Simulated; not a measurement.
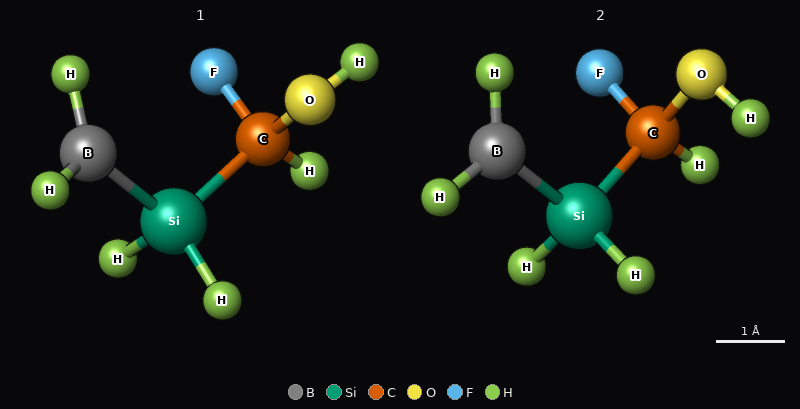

Two geometries of CH$_{6}$BFOSi, drawn at one scale. One is the start of a relaxation, the other its converged end. Style: ball-and-stick. Shown at a tilt.

All numbers below come from an electronic-structure code, RKS BLYP/def2-SVP. (no spin polarisation; force threshold 0.02 eV/Å; at most 50 steps)

### Which one is relaxed?

Structure 1 is the relaxed one. The run was meant to prepare an end point of a later path (hydrogen shift) calculation, from a guessed geometry; whether the relaxed structure still is that end point isn't judged here. After 19 accepted moves (25 points after the start) the energy has fallen by 15.4 kcal/mol. The largest force component goes from 1.9 to 0.0072 eV/Å. The line search rejected the trial steps at points 5, 11, 15, 16, 18, 19 of the run, counted from 0. The forces were under the threshold at step 20 (counted from 0), but the run went on from there. An H atom moves most after the best rigid fit: 0.96 Å. By element the largest moves are H 0.96 Å, O 0.48 Å, F 0.26 Å, C 0.21 Å, B 0.14 Å, Si 0.12 Å. Some distances before and after: C–Si 1.850 → 1.939 Å, B–Si 1.939 → 2.021 Å, H–Si 1.427 → 1.504 Å, H–O 1.043 → 0.980 Å. Bond angles that change, for instance: C–O–H 102.3° → 108.9°, O–C–F 104.5° → 110.5°, Si–C–O 113.0° → 107.3°. Among other motions, groups turn about C–O by about 100°, B–Si by about 30°. The run took 53 s on 2 threads of Intel(R) Xeon(R) Platinum 8488C (Sapphire Rapids), with other jobs on the host, peak memory 0.19 GiB.
